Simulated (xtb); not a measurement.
**[SiP2H7]+ (SMILES P[SiH2][PH3+]) at GFN1-xTB (hess scc accuracy 0.05)**

Aim: the harmonic vibrations of [SiP2H7]+. 

The results are computed with xtb 6.7.1.

7 further runs of the same task are left out: 7 set aside as unsound or not needed.

**1. Starting point**

The species is [SiP2H7]+ (10 atoms), meant as a singlet with charge +1. SMILES: `P[SiH2][PH3+]`. Geometry: optimised at GFN1-xTB. This is one conformer, not always the lowest.

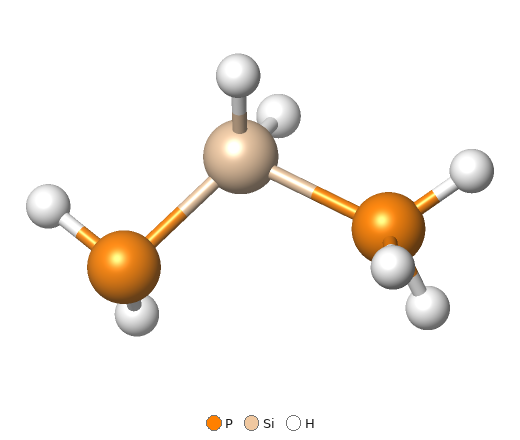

The structure, seen from a chosen angle (phosphorus orange, silicon light orange, hydrogen white).

**2. Vibrational wavenumbers at GFN1-xTB (hess scc accuracy 0.05)**

detailed.inp reads:

```
$chrg 1
$spin 0
$hess
   sccacc=0.05
$end
```

start.xyz reads:

```xyz
10

P     -2.00559300     0.65363300    -0.52964800
Si     0.17505300     0.76736500    -0.43300100
P      0.90400200    -0.96444800     0.96662800
H     -2.09545300    -0.26646300    -1.57308400
H     -2.15591800     1.75915100    -1.36583900
H      0.70779900     1.87613900     0.35886400
H      1.11127600     0.52805100    -1.53189200
H      0.70926200    -2.27231200     0.59856900
H      0.40823200    -1.04268500     2.24397100
H      2.24133900    -1.03844100     1.26543200
```

Run with:

```
xtb start.xyz --hess --gfn 1 -I detailed.inp | tee out.txt
```

Output:

```text
* xtb version 6.7.1
[...]
          :  # basis functions                  44          :
[...]
          :  # electrons                        20          :
[...]
          :  Hamiltonian                  GFN1-xTB          :
[...]
          :  net charge                          1          :
          :  unpaired electrons                  0          :
[...]
   *** convergence criteria satisfied after 11 iterations ***
[...]
         ::                     SUMMARY                     ::
         :::::::::::::::::::::::::::::::::::::::::::::::::::::
         :: total energy             -10.477977779564 Eh    ::
         :: gradient norm              0.000065467364 Eh/a0 ::
         :: HOMO-LUMO gap              4.513223246019 eV    ::
         ::.................................................::
         :: SCC energy               -10.560483617799 Eh    ::
         :: -> electrostatic           0.097955259057 Eh    ::
         :: repulsion energy           0.086382825132 Eh    ::
         :: dispersion energy         -0.003876986897 Eh    ::
         :: halogen bond corr.         0.000000000000 Eh    ::
         :: add. restraining           0.000000000000 Eh    ::
         :: total charge               1.000000000000 e     ::
         :::::::::::::::::::::::::::::::::::::::::::::::::::::
[...]
        10        2.0000           -0.5939855             -16.1632 (HOMO)
        11                         -0.4281275             -11.6499 (LUMO)
[...]
     #   Z sym  total        # sym  WBO       # sym  WBO       # sym  WBO
 ---------------------------------------------------------------------------
     1  15 P    3.224 --     2 Si   1.301     4 H    0.894     5 H    0.890
     2  14 Si   4.116 --     1 P    1.301     6 H    0.891     7 H    0.886
                             3 P    0.724
     3  15 P    3.553 --     9 H    0.905     8 H    0.905    10 H    0.904
                             2 Si   0.724
     4   1 H    0.988 --     1 P    0.894
     5   1 H    0.983 --     1 P    0.890
     6   1 H    0.991 --     2 Si   0.891
     7   1 H    0.992 --     2 Si   0.886
     8   1 H    0.976 --     3 P    0.905
     9   1 H    0.976 --     3 P    0.905
    10   1 H    0.973 --     3 P    0.904
 ---------------------------------------------------------------------------
[...]
 projected vibrational frequencies (cm⁻¹)
eigval :       -0.00    -0.00    -0.00     0.00     0.00     0.00
eigval :       73.36    89.97   103.03   260.80   305.16   341.72
eigval :      349.56   541.12   561.59   595.18   661.47   687.75
eigval :      838.86  1010.45  1097.81  1098.56  1100.33  2139.95
eigval :     2147.39  2272.20  2313.53  2400.25  2459.93  2460.86
 reduced masses (amu)
   1: 26.18   2: 21.40   3: 27.30   4: 26.83   5: 28.04   6: 27.12   7:  3.58   8: 23.84
   9:  2.98  10:  2.56  11:  5.58  12: 21.45  13:  9.39  14: 21.85  15:  4.87  16:  8.15
[...]
         ::                  THERMODYNAMIC                  ::
         :::::::::::::::::::::::::::::::::::::::::::::::::::::
         :: total free energy         -10.450772108218 Eh   ::
         ::.................................................::
         :: total energy              -10.477977779848 Eh   ::
         :: zero point energy           0.059029202652 Eh   ::
         :: G(RRHO) w/o ZPVE           -0.031823531022 Eh   ::
         :: G(RRHO) contrib.            0.027205671630 Eh   ::
         :::::::::::::::::::::::::::::::::::::::::::::::::::::
[...]
          | TOTAL ENERGY              -10.477977779848 Eh   |
          | TOTAL ENTHALPY            -10.410317420841 Eh   |
          | TOTAL FREE ENERGY         -10.450772108218 Eh   |
          | GRADIENT NORM               0.000065117561 Eh/α |
[...]
```

Standard error:

```text
normal termination of xtb
```

Wall time 0.82 s (1 thread of Intel Xeon Platinum 8259CL at 2.50GHz (Skylake/Cascade Lake), shared host).

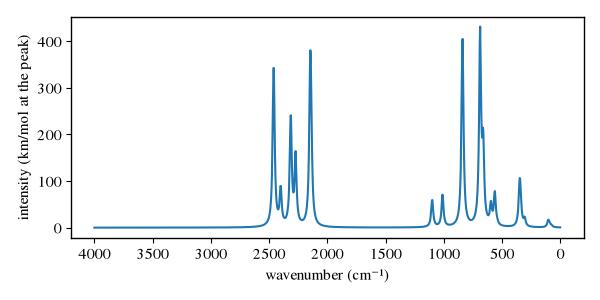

Harmonic infrared spectrum, unscaled, lines broadened by 10 cm⁻¹.

**3. What came out**

At GFN1-xTB (hess scc accuracy 0.05):

| quantity | value |
| --- | --- |
| total energy | -10.47798 Eh |
| HOMO energy | -16.16 eV |
| LUMO energy | -11.65 eV |
| HOMO–LUMO gap | 4.51 eV |
| dispersion energy | -10.18 kJ/mol |
| lowest harmonic wavenumber | 73 cm⁻¹ |
| highest harmonic wavenumber | 2461 cm⁻¹ |
| zero-point energy | 155.0 kJ/mol |

All 24 modes are real, so the shape is a minimum at this level.
